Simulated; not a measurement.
# C3H7AlO: ladder of methods at one geometry

How do the methods compare on C3H7AlO, in result and in cost? The task is a ladder of methods at one geometry, for C3H7AlO. SMILES: CO[CH]1[CH2][AlH]1.

Program: an electronic-structure code, driven from Python. The levels of theory stand in the script. These are calculated values, not measurements.

### Step 1. The structure

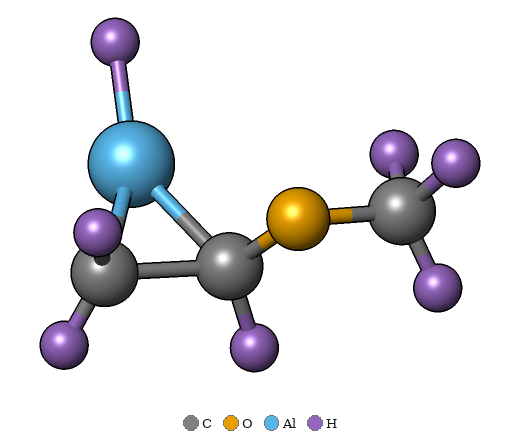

The starting structure, viewed from a chosen angle; carbon grey, oxygen amber, aluminium blue, hydrogen purple.

The script holds or builds the structure itself.

### Step 2. The code

Contents of methods_c3h7alo.py:

```python
"""One geometry of C3H7AlO, method by method."""

from pathlib import Path

import dft as az
import numpy as np

geometry_ang = [
    ("C", (-1.4932, -1.1069, 0.3349)),
    ("O", (-0.6938, -0.468, -0.6269)),
    ("C", (0.5196, -0.2147, -0.0268)),
    ("C", (1.5301, 0.6251, -0.921)),
    ("Al", (0.7988, 1.6444, 0.6269)),
    ("H", (-2.5341, -1.2094, -0.1465)),
    ("H", (-1.1253, -2.0523, 0.6463)),
    ("H", (-1.6522, -0.3838, 1.1997)),
    ("H", (1.078, -1.0805, 0.4662)),
    ("H", (2.5283, 0.3232, -0.855)),
    ("H", (1.0066, 0.8855, -1.8799)),
    ("H", (0.1142, 2.9822, 1.2161)),
]
geometry = az.Crystal.molecule()
for symbol, xyz in geometry_ang:
    geometry = geometry.atom(symbol, xyz)

setup = geometry.calculation().basis(gaussian="def2-SVP")

print("functional    E (Ha)        dipole (D)   HOMO (eV)  LUMO (eV)")
for name in ["r2scan", "lda", "b3lyp", "hse06", "lc_wpbe", "pbe"]:
    data = setup.functional(name).forces().orbitals().run(threads=1, backend="cpu", runs_dir="runs").report
    lines = Path(data["orbitals_path"]).read_text().splitlines()
    field_of = lambda key: [line.split("=")[1].strip() for line in lines if line.startswith(key)]
    orbitals = [(27.211386 * float(e), s, float(n)) for e, s, n in zip(field_of("Ene="), field_of("Spin="), field_of("Occup="))]
    homo = max(e for e, _, n in orbitals if n > 0.5)
    lumo = min(e for e, _, n in orbitals if n < 0.5)
    dipole = 4.803205 * np.linalg.norm(data["charge_distribution"]["dipole_moment_e_ang"])
    print(f"{name:10s} {data['free_energy_ev'] / 27.211386246:14.6f} {dipole:9.3f} {homo:11.3f} {lumo:10.3f}")
```

### Step 3. The calls as engine input

The package turns the script's settings into the engine's input (first run):

```yaml
crystal:
  periodic: [false, false, false]
  atoms:
    - { symbol: C, position_ang: [-1.4932, -1.1069, 0.3349] }
    - { symbol: O, position_ang: [-0.6938, -0.468, -0.6269] }
    - { symbol: C, position_ang: [0.5196, -0.2147, -0.0268] }
    - { symbol: C, position_ang: [1.5301, 0.6251, -0.921] }
    - { symbol: Al, position_ang: [0.7988, 1.6444, 0.6269] }
    - { symbol: H, position_ang: [-2.5341, -1.2094, -0.1465] }
    - { symbol: H, position_ang: [-1.1253, -2.0523, 0.6463] }
    - { symbol: H, position_ang: [-1.6522, -0.3838, 1.1997] }
    - { symbol: H, position_ang: [1.078, -1.0805, 0.4662] }
    - { symbol: H, position_ang: [2.5283, 0.3232, -0.855] }
    - { symbol: H, position_ang: [1.0066, 0.8855, -1.8799] }
    - { symbol: H, position_ang: [0.1142, 2.9822, 1.2161] }
basis:
  gaussian:
    orbitals: def2-SVP
hamiltonian:
  xc: r2scan
output:
  orbitals: {}
  forces: true
```

### Step 4. The run

Command:

```bash
$ python methods_c3h7alo.py
```

Log:

```text
functional    E (Ha)        dipole (D)   HOMO (eV)  LUMO (eV)
r2scan        -435.703050     1.746      -4.214     -2.322
lda           -433.138452     1.538      -4.151     -2.717
b3lyp         -435.867143     1.849      -4.889     -1.999
hse06         -435.489060     1.899      -4.699     -2.178
lc_wpbe       -435.638921     2.241      -7.588      0.223
pbe           -435.466099     1.538      -4.037     -2.520
```

It took 33 s on 1 thread of Arm Neoverse V1, shared host; peak memory 0.32 GiB.

### Step 5. Inputs of later runs

The engine's inputs for some of the other runs:

Run 2, against run 1:

```diff
@@ -20 +20 @@
-  xc: r2scan
+  xc: lda
```

Run 4, against run 1:

```diff
@@ -20 +20 @@
-  xc: r2scan
+  xc: hse06
```

Run 6, against run 1:

```diff
@@ -20 +20 @@
-  xc: r2scan
+  xc: pbe
```

### Step 6. The engine's runs

One row for each of the 6 runs:

```csv
run,functional,energy (eV),SCF cycles,CPU time (s)
1,r2scan,-11856.0840,20,8.2
2,lda,-11786.2977,24,2.8
3,b3lyp,-11860.5492,19,5.7
4,hse06,-11850.2610,19,6.1
5,lc_wpbe,-11854.3389,21,5.5
6,pbe,-11849.6362,20,4.2
```

Totals hang on method, basis and potentials, so only like runs compare.

The fields below are those of run 1.

### Step 7. Orbitals and fields

Orbitals, density, ELF and potential are computed afterwards from the orbital file.

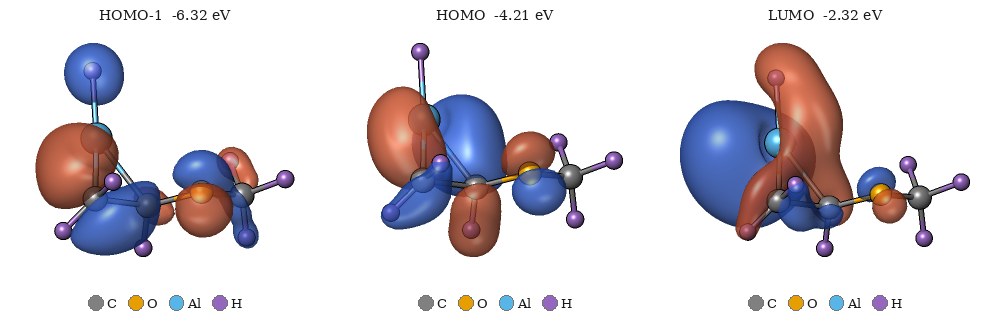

r2SCAN/def2-SVP orbitals near the gap, drawn at the value that encloses 70 % of each; the two colours are the two signs.

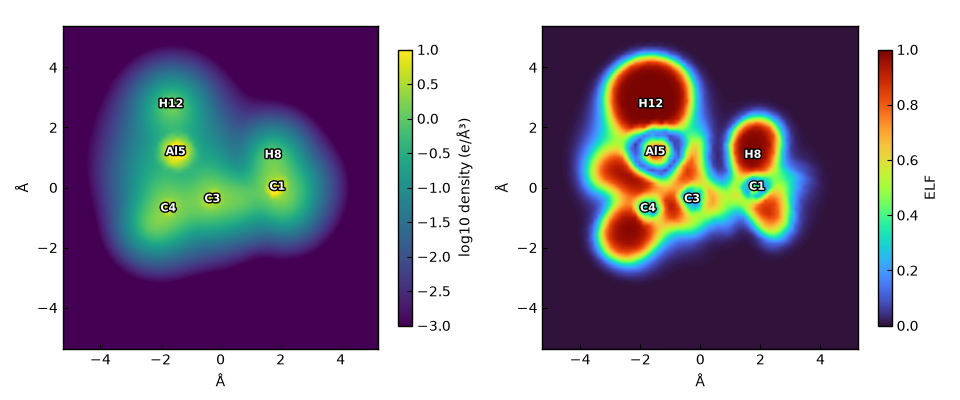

Density (left) and ELF (right) in a plane through or near 6 of the atoms.

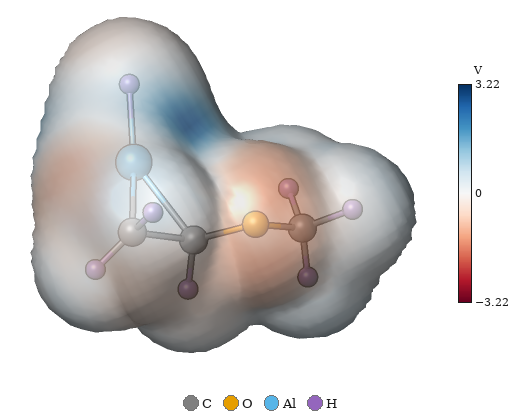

The potential that a unit positive charge feels on the 0.002 e/bohr³ surface, from -1.22 V near O2 to 3.22 V near Al5.

### Step 8. Summary of results

| quantity | value |
| --- | --- |
| runs compared | 6 |
| HOMO-LUMO gap of the mean field (r2SCAN/def2-SVP) | 1.89 eV |

What this shows: All 6 runs converged, in 19 to 24 cycles. Caveats:
- The geometry is a force-field or estimated start, not a minimum of this method, and the basis set is short of its limit. A lower total doesn't mark the better method: functionals have no common bound, and MP2 and coupled cluster aren't variational.
- b3lyp holds the VWN-RPA fit, as in Gaussian; the form of ORCA and Turbomole is b3lyp5.
- Levels such as HOMO and LUMO are orbital energies: with these approximate functionals they aren't the ionisation energy and electron affinity, and their gap isn't the fundamental gap.
- hse06 follows the composition of plane-wave codes, whose totals differ by tens of mHa, up to about 0.1 Ha, from the form usual in Gaussian-basis programs (wpbeh).
